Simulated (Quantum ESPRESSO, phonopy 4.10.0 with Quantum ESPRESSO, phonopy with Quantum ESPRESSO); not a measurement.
# MoS2: heat capacity C_V against temperature, fitted and tested on a withheld row

System: MoS2, 1 Mo and 2 S in the cell. Cell as run: a = 3.145, b = 3.145, c = 18.140 Å, angles 90.0, 90.0, 120.0°, 3 atoms.

Method: DFT PBEsol+D2, plane waves, GBRV ultrasoft pseudopotentials (phonopy 4.10.0 with Quantum ESPRESSO 7.5). Settings shared by all rows: X PBEsol+D2, P GBRV ultrasoft, cutoff 40 Ry, smearing width 0.002 Ry, 3×3×1 k-mesh, own relaxed cell on, 3×3×1 supercell, displacement 0.02 Å, n displaced cells 5. Values taken over the cell's volume include its vacuum. These are harmonic frequencies at zero temperature: anharmonic shifts and linewidths and thermal expansion are left out. The sheet is repeated along c with vacuum between and no cut of the Coulomb interaction; the bending branch near Γ is rough.

Harmonic thermodynamic functions per atom, summed by phonopy over a mesh off the zone centre; melting is ignored.

Computed values, one withheld:

```tsv
temperature (K)	heat capacity C_V (J/mol-atom/K)
0	0.00
50	2.58
100	8.23
200	17.20
300	20.91
400	22.54
500	23.36
600	23.82
700	24.11
800	?
900	24.44
1000	24.53
```

**Question.** What heat capacity C_V should the row at temperature = 800 K hold? Fit a suitable law to the other rows.

**Law.** At high temperature the harmonic heat capacity approaches 3R as C_V = 3R (1 − Θ²/20T² + b/T⁴), a parabola in 1/T², with Θ the second-moment Debye temperature. Only rows above 0.85 × 3R are used. In symbols, C_V = c0 + c1 w + c2 w², w = 10⁴/T², with heat capacity C_V in J/mol-atom/K.

**Fit.** Least squares on 6 rows gives c0 = 24.9454, c1 = -41.9514 and c2 = 55.6303.

```tsv
temperature (K)	w	computed	fit	computed − fit
400	0.0625	22.54	22.541	-0.001
500	0.04	23.36	23.356	0.004
600	0.027778	23.82	23.823	-0.003
700	0.020408	24.11	24.112	-0.002
900	0.012346	24.44	24.436	0.004
1000	0.01	24.53	24.531	-0.001
```

The intercept, 24.95, stands against 3R = 24.94 J/(mol K). From the linear term, Θ = √(−20 × 10⁴ c1 / c0) = 580 K.

**Prediction.** At temperature = 800 K, w = 0.015625, so the law predicts 24.303 J/mol-atom/K. The computed value is 24.30 J/mol-atom/K, within one unit of its last digit of the prediction. The row lies between fitted rows, so this is an interpolation. The miss is of the size of the rounding of the printed values.

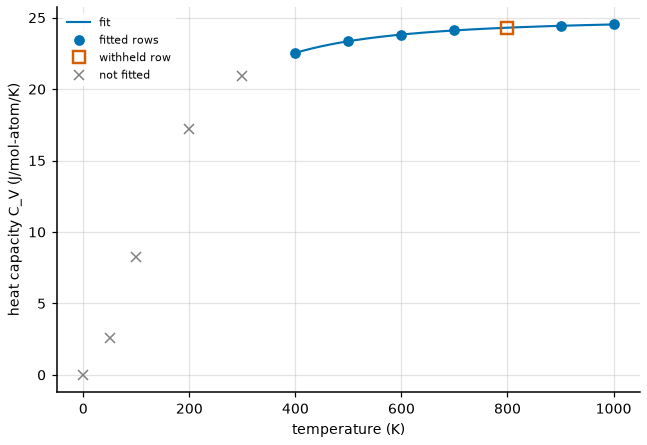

The rows, the fitted law and the withheld row.

The run (Quantum ESPRESSO, forces on displaced supercells, PBEsol+D2, MoS2, 3 atoms in the unit cell, k-mesh 3×3×1, supercell 3×3×1) took 40 min on 4 threads of Arm Neoverse V2, shared host.

[Host names and launcher messages were left out of these logs when they were recorded.]

[Logs are printed without paths, hosts, clocks, repeated set-up lines and the standing remarks that a program may print on its own settings, such as how far it seeks lower states.]

[Hosts, paths, dates, database ids (printed as entryN), source tags and the programs' standing remarks are cut or masked in the printed files.]
